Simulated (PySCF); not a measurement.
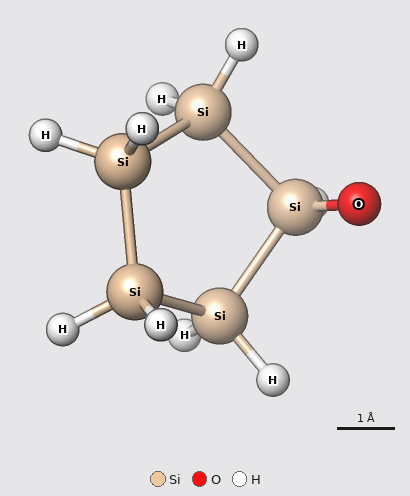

**Figure 1.** The input geometry (ball-and-stick view, seen at a tilt). Bond lengths as drawn: H–Si 1.41 to 1.49 Å, O–Si 1.52 Å and Si–Si 2.33 to 2.40 Å.

# Si5H9O: geometry relaxation

Si5H9O, multiplicity 2, SMILES [O][SiH]1[SiH2][SiH2][SiH2][SiH2]1, computed with PBE0-D3(BJ)/def2-SVP geometry optimisation, gas phase (PySCF 2.14.0).

**Output**
```
step   0  E = -1526.86110078  max force = 0.061574
step   1  E = -1526.87623845  max force = 0.020040
step   2  E = -1526.87775401  max force = 0.011288
step   3  E = -1526.87869877  max force = 0.002217
step   4  E = -1526.87902307  max force = 0.003144
step   5  E = -1526.87958213  max force = 0.005907
step   6  E = -1526.88028731  max force = 0.009546
step   7  E = -1526.88068544  max force = 0.008621
step   8  E = -1526.88047083  max force = 0.002832
step   9  E = -1526.88117169  max force = 0.001975
step  10  E = -1526.88125699  max force = 0.000964
step  11  E = -1526.88132063  max force = 0.000590
step  12  E = -1526.88135571  max force = 0.000525
step  13  E = -1526.88138632  max force = 0.000356
step  14  E = -1526.88139820  max force = 0.000272
optimisation converged
```

**Trajectory as extended XYZ (Å, eV, eV/Å), 15 frames, from step=0 to step=14**
```
15
Properties=species:S:1:pos:R:3:forces:R:3 step=0 energy=-41548.00681
Si   -1.3554    1.1029    0.7457   -0.0883   0.6188  -0.2078
Si   -1.7329   -0.5262   -0.8726    0.0467  -0.0915   0.3578
Si    0.3034   -1.6176   -1.1513    0.3772   0.1454   0.5073
Si    1.8461   -0.5673    0.3159   -1.6948  -0.0954   0.2175
Si    0.9682    1.6152    0.7970   -0.8865  -2.5964   3.0605
O     1.3324    2.5957   -0.3070    0.9323   2.5131  -3.1663
H    -1.7551    0.7123    2.1009   -0.0015  -0.4474   0.5681
H    -2.0664    2.4057    0.5697   -0.0312   0.0070  -0.2656
H    -2.2414    0.0739   -2.0929   -0.1007   0.4326  -0.7708
H    -2.7998   -1.4387   -0.4334   -0.2564  -0.3859   0.2704
H     0.8188   -1.5777   -2.5110    0.2116   0.2417  -0.7885
H     0.2424   -3.0516   -0.8355   -0.1473  -0.4847   0.2766
H     3.1737   -0.4078   -0.1282    1.6762   0.1763  -0.7780
H     1.9373   -1.2717    1.6126   -0.1649  -0.1623   0.3701
H     1.3178    1.9277    2.2048    0.1278   0.1289   0.3486
15
Properties=species:S:1:pos:R:3:forces:R:3 step=1 energy=-41548.41873
Si   -1.4203    1.1390    0.7882    0.2145  -0.0045   0.1474
Si   -1.7366   -0.4428   -0.9256   -0.0075  -0.0326   0.0426
Si    0.3355   -1.5338   -1.1985   -0.1423  -0.0939   0.0200
Si    1.7861   -0.5523    0.3611   -0.2393   0.1297   0.3005
Si    0.9373    1.6114    0.9656   -0.4535  -0.9725   0.8355
O     1.2971    2.5970   -0.2239    0.2933   0.8322  -1.0305
H    -1.7430    0.5428    2.1316   -0.0600   0.0158  -0.0989
H    -2.1946    2.3994    0.5907   -0.0142   0.0238   0.0373
H    -2.1611    0.2244   -2.1938   -0.0029   0.0258   0.0114
H    -2.7986   -1.4088   -0.4953    0.0147   0.0201  -0.0410
H     0.8370   -1.3825   -2.5988    0.0415   0.0321   0.0329
H     0.2006   -2.9935   -0.8830    0.0123   0.0380  -0.0353
H     3.1717   -0.4574   -0.1394    0.3297   0.0423  -0.0511
H     1.7671   -1.2921    1.6701    0.0030  -0.0635  -0.1061
H     1.3055    1.9771    2.3774    0.0107   0.0072  -0.0645
15
Properties=species:S:1:pos:R:3:forces:R:3 step=2 energy=-41548.45997
Si   -1.4181    1.1324    0.8016    0.1203   0.0600   0.0614
Si   -1.7385   -0.4392   -0.9185    0.0065  -0.0074   0.0107
Si    0.3327   -1.5337   -1.1892   -0.0630  -0.0234   0.0159
Si    1.7871   -0.5569    0.3775    0.0073   0.0937   0.0830
Si    0.9284    1.6013    0.9441   -0.2756  -0.5804   0.4612
O     1.2808    2.5836   -0.2765    0.1411   0.4113  -0.5489
H    -1.7537    0.5349    2.1362   -0.0351  -0.0117  -0.0248
H    -2.1892    2.3975    0.6118   -0.0138   0.0013   0.0249
H    -2.1546    0.2469   -2.1795    0.0070   0.0122   0.0022
H    -2.8065   -1.4041   -0.5080   -0.0051  -0.0001  -0.0226
H     0.8513   -1.3621   -2.5801    0.0207   0.0228   0.0059
H     0.1985   -2.9952   -0.8943    0.0070   0.0004  -0.0195
H     3.1915   -0.4507   -0.1149    0.0487   0.0009   0.0214
H     1.7661   -1.3141    1.6724   -0.0028  -0.0425  -0.0346
H     1.3080    1.9872    2.3439    0.0367   0.0630  -0.0362
15
Properties=species:S:1:pos:R:3:forces:R:3 step=3 energy=-41548.48568
Si   -1.4169    1.1245    0.8277   -0.0291   0.0677  -0.0093
Si   -1.7381   -0.4301   -0.9082    0.0074   0.0096  -0.0074
Si    0.3316   -1.5301   -1.1771    0.0187   0.0265   0.0002
Si    1.7878   -0.5689    0.4049    0.1140   0.0025  -0.0629
Si    0.9146    1.5820    0.9135   -0.0371  -0.0972   0.0994
O     1.2467    2.5404   -0.3644   -0.0115  -0.0319  -0.0319
H    -1.7675    0.5230    2.1543    0.0060  -0.0249   0.0104
H    -2.1871    2.3927    0.6479   -0.0125  -0.0111   0.0100
H    -2.1351    0.2847   -2.1597    0.0143  -0.0011  -0.0058
H    -2.8174   -1.3959   -0.5338   -0.0100  -0.0032  -0.0065
H     0.8735   -1.3233   -2.5547   -0.0089   0.0089  -0.0066
H     0.1972   -2.9973   -0.9191    0.0016  -0.0124  -0.0084
H     3.2039   -0.4551   -0.0741   -0.0796  -0.0249   0.0353
H     1.7635   -1.3472    1.6851   -0.0177  -0.0006   0.0144
H     1.3270    2.0283    2.2840    0.0444   0.0920  -0.0309
15
Properties=species:S:1:pos:R:3:forces:R:3 step=4 energy=-41548.49450
Si   -1.4194    1.1212    0.8458   -0.0639   0.0425  -0.0245
Si   -1.7359   -0.4213   -0.9032    0.0083   0.0141  -0.0070
Si    0.3327   -1.5247   -1.1724    0.0345   0.0333  -0.0036
Si    1.7877   -0.5811    0.4229    0.0904  -0.0282  -0.0771
Si    0.9094    1.5702    0.9011    0.0408   0.0811  -0.0353
O     1.2232    2.4958   -0.4174   -0.0537  -0.1617   0.1335
H    -1.7723    0.5145    2.1695    0.0174  -0.0250   0.0085
H    -2.1924    2.3884    0.6708   -0.0060  -0.0094   0.0079
H    -2.1178    0.3095   -2.1503    0.0132  -0.0035  -0.0060
H    -2.8222   -1.3884   -0.5528   -0.0085  -0.0002  -0.0007
H     0.8841   -1.2961   -2.5431   -0.0150   0.0043  -0.0062
H     0.1953   -2.9958   -0.9394    0.0005  -0.0107  -0.0048
H     3.2056   -0.4712   -0.0490   -0.0682  -0.0219   0.0263
H     1.7567   -1.3640    1.6999   -0.0240   0.0108   0.0192
H     1.3492    2.0708    2.2439    0.0342   0.0745  -0.0303
15
Properties=species:S:1:pos:R:3:forces:R:3 step=5 energy=-41548.50972
Si   -1.4248    1.1141    0.8832   -0.0714  -0.0133  -0.0295
Si   -1.7288   -0.3990   -0.8956    0.0114   0.0165  -0.0062
Si    0.3367   -1.5091   -1.1659    0.0356   0.0279  -0.0076
Si    1.7837   -0.6094    0.4612    0.0151  -0.0525  -0.0546
Si    0.9033    1.5495    0.8816    0.1121   0.2741  -0.2336
O     1.1716    2.3810   -0.5209   -0.1000  -0.2681   0.3038
H    -1.7738    0.4920    2.2011    0.0239  -0.0206  -0.0014
H    -2.2055    2.3779    0.7200    0.0077   0.0027   0.0115
H    -2.0785    0.3632   -2.1333    0.0072  -0.0029  -0.0016
H    -2.8289   -1.3671   -0.5932   -0.0038   0.0062   0.0086
H     0.9039   -1.2381   -2.5226   -0.0131  -0.0001  -0.0006
H     0.1902   -2.9869   -0.9846    0.0014  -0.0037   0.0020
H     3.2042   -0.5157    0.0052   -0.0089  -0.0069   0.0116
H     1.7292   -1.3924    1.7373   -0.0280   0.0149   0.0135
H     1.4013    2.1677    2.1529    0.0107   0.0256  -0.0158
15
Properties=species:S:1:pos:R:3:forces:R:3 step=6 energy=-41548.52890
Si   -1.4288    1.0959    0.9488   -0.0819  -0.0753  -0.0217
Si   -1.7117   -0.3571   -0.8825    0.0230   0.0144  -0.0211
Si    0.3485   -1.4773   -1.1547    0.0120   0.0186  -0.0215
Si    1.7698   -0.6532    0.5296   -0.0579  -0.0734  -0.0104
Si    0.8937    1.5233    0.8401    0.1379   0.3665  -0.4842
O     1.0541    2.1433   -0.6938   -0.0854  -0.2663   0.4909
H    -1.7575    0.4435    2.2572    0.0220  -0.0113  -0.0142
H    -2.2222    2.3545    0.8134    0.0195   0.0215   0.0211
H    -2.0085    0.4590   -2.0995   -0.0061  -0.0003   0.0085
H    -2.8333   -1.3220   -0.6587   -0.0025   0.0078   0.0196
H     0.9444   -1.1375   -2.4833   -0.0039  -0.0059   0.0079
H     0.1882   -2.9622   -1.0590    0.0009   0.0027   0.0123
H     3.1980   -0.5915    0.1065    0.0630   0.0130   0.0040
H     1.6651   -1.4251    1.8094   -0.0276   0.0138  -0.0030
H     1.4842    2.3342    1.9528   -0.0131  -0.0257   0.0118
15
Properties=species:S:1:pos:R:3:forces:R:3 step=7 energy=-41548.53974
Si   -1.4281    1.0833    0.9752   -0.0487  -0.0703  -0.0040
Si   -1.7017   -0.3354   -0.8822    0.0252   0.0063  -0.0210
Si    0.3561   -1.4595   -1.1548   -0.0089   0.0120  -0.0185
Si    1.7589   -0.6704    0.5586   -0.0559  -0.0529   0.0127
Si    0.8930    1.5200    0.8188    0.0762   0.2559  -0.4433
O     0.9965    2.0261   -0.7552   -0.0494  -0.1618   0.3737
H    -1.7374    0.4101    2.2774    0.0115  -0.0062  -0.0114
H    -2.2263    2.3413    0.8633    0.0208   0.0204   0.0273
H    -1.9825    0.5045   -2.0861   -0.0097   0.0029   0.0099
H    -2.8309   -1.2976   -0.6850    0.0011   0.0066   0.0179
H     0.9672   -1.0967   -2.4697    0.0044  -0.0048   0.0088
H     0.1881   -2.9454   -1.0896    0.0019   0.0048   0.0145
H     3.1949   -0.6262    0.1602    0.0637   0.0162   0.0124
H     1.6193   -1.4308    1.8416   -0.0192   0.0034  -0.0059
H     1.5167    2.4043    1.8537   -0.0132  -0.0325   0.0268
15
Properties=species:S:1:pos:R:3:forces:R:3 step=8 energy=-41548.53390
Si   -1.4145    1.0415    1.0447   -0.0393  -0.0288   0.0352
Si   -1.6730   -0.2770   -0.8812    0.0254  -0.0470  -0.0263
Si    0.3788   -1.4103   -1.1542   -0.0750  -0.0143  -0.0162
Si    1.7212   -0.7055    0.6357    0.0133  -0.0568   0.0341
Si    0.8870    1.5182    0.7283   -0.0336   0.0134  -0.1456
O     0.8309    1.7096   -0.8986    0.0854   0.1386  -0.0059
H    -1.6586    0.3131    2.3296    0.0071   0.0053  -0.0024
H    -2.2233    2.2979    1.0135    0.0102   0.0167   0.0308
H    -1.9237    0.6271   -2.0431   -0.0155   0.0046   0.0121
H    -2.8189   -1.2305   -0.7457   -0.0089  -0.0051   0.0093
H     1.0387   -0.9962   -2.4279    0.0145  -0.0097   0.0083
H     0.1943   -2.8960   -1.1589    0.0037  -0.0098   0.0139
H     3.1809   -0.7059    0.3203    0.0285   0.0204   0.0267
H     1.4825   -1.4256    1.9266   -0.0064   0.0039  -0.0067
H     1.5815    2.5674    1.5370   -0.0093  -0.0312   0.0328
15
Properties=species:S:1:pos:R:3:forces:R:3 step=9 energy=-41548.55297
Si   -1.4187    1.0530    1.0050    0.0370  -0.0084   0.0259
Si   -1.6871   -0.3067   -0.8927   -0.0026  -0.0042   0.0030
Si    0.3678   -1.4348   -1.1650   -0.0172  -0.0080   0.0072
Si    1.7336   -0.6855    0.5927   -0.0032   0.0192   0.0314
Si    0.8951    1.5361    0.7612   -0.0244  -0.0111  -0.0186
O     0.9254    1.8950   -0.8321    0.0164   0.0467  -0.1015
H    -1.6707    0.3341    2.2939   -0.0027  -0.0044  -0.0026
H    -2.2234    2.3122    0.9650    0.0008  -0.0040   0.0149
H    -1.9716    0.5656   -2.0710   -0.0011   0.0008  -0.0010
H    -2.8203   -1.2678   -0.7083    0.0064  -0.0026  -0.0050
H     1.0102   -1.0626   -2.4605    0.0041   0.0017  -0.0021
H     0.1870   -2.9203   -1.1154   -0.0004   0.0054   0.0017
H     3.1916   -0.6698    0.2642   -0.0029   0.0014   0.0159
H     1.5154   -1.4142    1.8826   -0.0061  -0.0084  -0.0070
H     1.5497    2.4933    1.7067   -0.0041  -0.0241   0.0380
15
Properties=species:S:1:pos:R:3:forces:R:3 step=10 energy=-41548.55529
Si   -1.4150    1.0510    0.9993    0.0203  -0.0006   0.0153
Si   -1.6891   -0.3108   -0.8963   -0.0108   0.0012   0.0034
Si    0.3663   -1.4368   -1.1681    0.0000  -0.0080   0.0018
Si    1.7314   -0.6791    0.5869    0.0021   0.0113   0.0153
Si    0.8959    1.5418    0.7590   -0.0057   0.0121  -0.0136
O     0.9438    1.9349   -0.8266    0.0031   0.0157  -0.0496
H    -1.6627    0.3285    2.2872    0.0051  -0.0070  -0.0027
H    -2.2224    2.3083    0.9669   -0.0063  -0.0022   0.0097
H    -1.9816    0.5571   -2.0761    0.0030   0.0005  -0.0006
H    -2.8173   -1.2759   -0.7049    0.0023  -0.0019  -0.0045
H     1.0079   -1.0727   -2.4665    0.0002   0.0025  -0.0006
H     0.1850   -2.9216   -1.1085    0.0003   0.0008  -0.0009
H     3.1904   -0.6637    0.2641    0.0012  -0.0040   0.0090
H     1.5098   -1.4089    1.8755   -0.0097  -0.0014  -0.0028
H     1.5414    2.4757    1.7345   -0.0051  -0.0189   0.0208
15
Properties=species:S:1:pos:R:3:forces:R:3 step=11 energy=-41548.55702
Si   -1.4085    1.0438    0.9981    0.0031   0.0133   0.0006
Si   -1.6894   -0.3112   -0.9016   -0.0143   0.0003   0.0081
Si    0.3670   -1.4352   -1.1737    0.0093  -0.0090   0.0029
Si    1.7251   -0.6724    0.5851    0.0079   0.0069  -0.0025
Si    0.8968    1.5518    0.7473    0.0035   0.0027   0.0232
O     0.9541    1.9638   -0.8321   -0.0031   0.0033  -0.0304
H    -1.6387    0.3082    2.2817    0.0112  -0.0082  -0.0009
H    -2.2244    2.2962    0.9872   -0.0104  -0.0074   0.0036
H    -1.9906    0.5567   -2.0792    0.0075   0.0005  -0.0013
H    -2.8121   -1.2818   -0.7064   -0.0014   0.0010  -0.0049
H     1.0120   -1.0778   -2.4723   -0.0035   0.0044  -0.0009
H     0.1837   -2.9194   -1.1064    0.0024  -0.0002  -0.0041
H     3.1880   -0.6647    0.2804    0.0000  -0.0090   0.0021
H     1.4854   -1.3974    1.8733   -0.0107   0.0051   0.0016
H     1.5354    2.4672    1.7448   -0.0013  -0.0038   0.0029
15
Properties=species:S:1:pos:R:3:forces:R:3 step=12 energy=-41548.55798
Si   -1.4033    1.0361    1.0023   -0.0066   0.0161  -0.0086
Si   -1.6883   -0.3084   -0.9044   -0.0103  -0.0036   0.0093
Si    0.3692   -1.4314   -1.1773    0.0081  -0.0073   0.0045
Si    1.7189   -0.6694    0.5885    0.0088   0.0032  -0.0122
Si    0.8967    1.5587    0.7343    0.0069  -0.0034   0.0270
O     0.9514    1.9674   -0.8458   -0.0040  -0.0016  -0.0058
H    -1.6140    0.2863    2.2810    0.0131  -0.0069   0.0003
H    -2.2294    2.2818    1.0123   -0.0109  -0.0082   0.0008
H    -1.9912    0.5642   -2.0779    0.0087   0.0008  -0.0015
H    -2.8089   -1.2823   -0.7129   -0.0038   0.0034  -0.0039
H     1.0183   -1.0731   -2.4735   -0.0048   0.0052  -0.0012
H     0.1845   -2.9154   -1.1115    0.0041  -0.0006  -0.0046
H     3.1854   -0.6723    0.3013   -0.0007  -0.0095  -0.0013
H     1.4592   -1.3872    1.8768   -0.0092   0.0080   0.0033
H     1.5355    2.4727    1.7329    0.0005   0.0044  -0.0061
15
Properties=species:S:1:pos:R:3:forces:R:3 step=13 energy=-41548.55881
Si   -1.3978    1.0260    1.0102   -0.0101   0.0121  -0.0131
Si   -1.6862   -0.3039   -0.9062   -0.0028  -0.0083   0.0073
Si    0.3726   -1.4255   -1.1809    0.0011  -0.0046   0.0049
Si    1.7117   -0.6673    0.5944    0.0060   0.0007  -0.0150
Si    0.8960    1.5654    0.7189    0.0058  -0.0082   0.0183
O     0.9411    1.9598   -0.8650   -0.0014  -0.0013   0.0136
H    -1.5817    0.2576    2.2820    0.0102  -0.0036   0.0015
H    -2.2387    2.2612    1.0461   -0.0082  -0.0065  -0.0004
H    -1.9866    0.5771   -2.0739    0.0077   0.0009  -0.0013
H    -2.8067   -1.2796   -0.7235   -0.0050   0.0053  -0.0022
H     1.0261   -1.0609   -2.4731   -0.0046   0.0051  -0.0013
H     0.1879   -2.9099   -1.1222    0.0056  -0.0005  -0.0036
H     3.1821   -0.6854    0.3284   -0.0012  -0.0066  -0.0029
H     1.4259   -1.3741    1.8834   -0.0045   0.0074   0.0033
H     1.5383    2.4874    1.7076    0.0013   0.0081  -0.0092
15
Properties=species:S:1:pos:R:3:forces:R:3 step=14 energy=-41548.55913
Si   -1.3964    1.0209    1.0145   -0.0056   0.0051  -0.0094
Si   -1.6852   -0.3024   -0.9062    0.0009  -0.0081   0.0043
Si    0.3744   -1.4226   -1.1824   -0.0031  -0.0027   0.0038
Si    1.7094   -0.6666    0.5965    0.0019   0.0009  -0.0094
Si    0.8952    1.5676    0.7143    0.0022  -0.0067   0.0063
O     0.9342    1.9542   -0.8718    0.0011   0.0011   0.0140
H    -1.5665    0.2435    2.2828    0.0051  -0.0010   0.0018
H    -2.2460    2.2497    1.0618   -0.0044  -0.0039   0.0003
H    -1.9812    0.5836   -2.0712    0.0051   0.0010  -0.0013
H    -2.8075   -1.2770   -0.7294   -0.0045   0.0047  -0.0012
H     1.0281   -1.0519   -2.4726   -0.0029   0.0040  -0.0016
H     0.1920   -2.9075   -1.1295    0.0053  -0.0004  -0.0021
H     3.1810   -0.6923    0.3384   -0.0009  -0.0030  -0.0021
H     1.4125   -1.3678    1.8861   -0.0006   0.0040   0.0020
H     1.5398    2.4965    1.6948    0.0005   0.0050  -0.0055
```

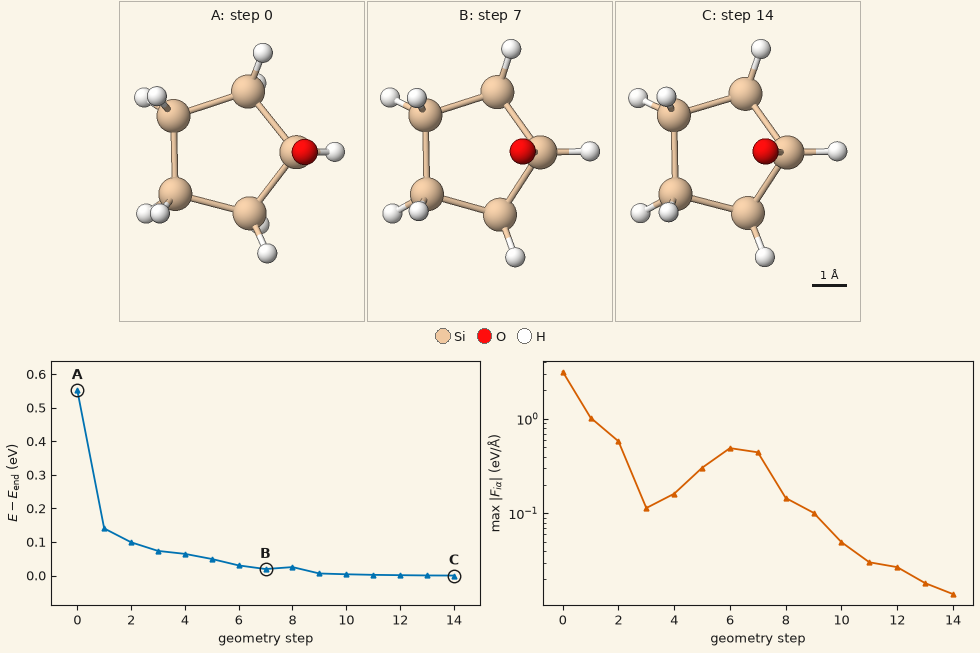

**Figure 2.** Frames of the relaxation (ball-and-stick view, seen on its broad side) above the curves, on which the letters mark them (steps are counted from 0).

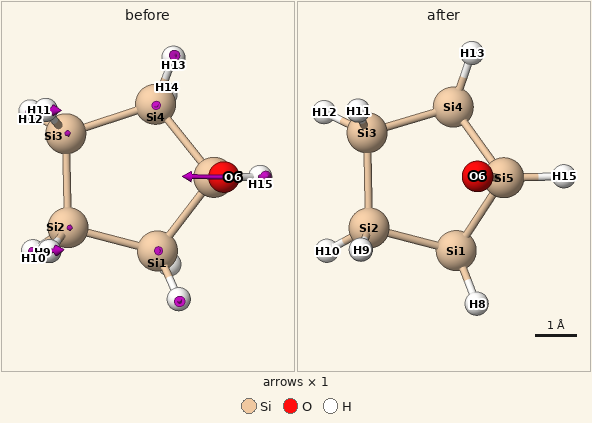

**Figure 3.** Before (left) and after (right) the relaxation, at one scale (ball-and-stick view, seen on its broad side). The pink arrows give the displacements, at true length. After 14 geometry steps the energy has fallen by 0.552 eV. The largest force component goes from 3.2 to 0.014 eV/Å. The largest move after the best rigid fit is that of O6, 1.06 Å. Largest moves by element: O 1.06 Å, H 0.94 Å, Si 0.28 Å. Among the contacts that change: Si5–O6 1.521 → 1.633 Å, Si4–H13 1.409 → 1.494 Å, Si2–H9 1.452 → 1.493 Å, Si2–Si3 2.327 → 2.361 Å. Among the angles that change: Si1–Si5–H15 107.2° → 118.4°, Si4–Si5–O6 110.7° → 99.6°, Si2–Si1–Si5 108.9° → 98.3°. (Atoms are counted from 1 in the order of the input.)

This output came from the following input.

**The input**
```
{"job": {"xc": "PBE0", "basis": "def2-SVP", "d3": "d3bj", "grid": 2, "kind": "geom", "shake": 0.01}, "charge": 0, "multiplicity": 2}
Si    -1.355374     1.102860     0.745648
Si    -1.732910    -0.526234    -0.872611
Si     0.303421    -1.617644    -1.151316
Si     1.846066    -0.567330     0.315878
Si     0.968157     1.615193     0.797044
O      1.332445     2.595720    -0.306988
H     -1.755094     0.712315     2.100896
H     -2.066398     2.405751     0.569719
H     -2.241405     0.073919    -2.092905
H     -2.799758    -1.438736    -0.433433
H      0.818764    -1.577746    -2.510987
H      0.242375    -3.051547    -0.835491
H      3.173694    -0.407828    -0.128236
H      1.937274    -1.271722     1.612649
H      1.317820     1.927657     2.204804
```

The first line tells a small driver script what to run in PySCF; the rest is the geometry in Å.

Launched with:
```bash
OMP_NUM_THREADS=1 python <driver script> task.json out
```

**Results in brief**

```csv
quantity,value
outcome,converged
total energy,−1526.881398 hartree
⟨S²⟩,0.761
dipole moment,2.07 D
point group,C1
hardware,"1 CPU thread, shared host"
wall time,7.9 min
peak memory,0.79 GiB
```

Hardware used: one thread of Arm Neoverse V1. The machine was shared with other jobs.
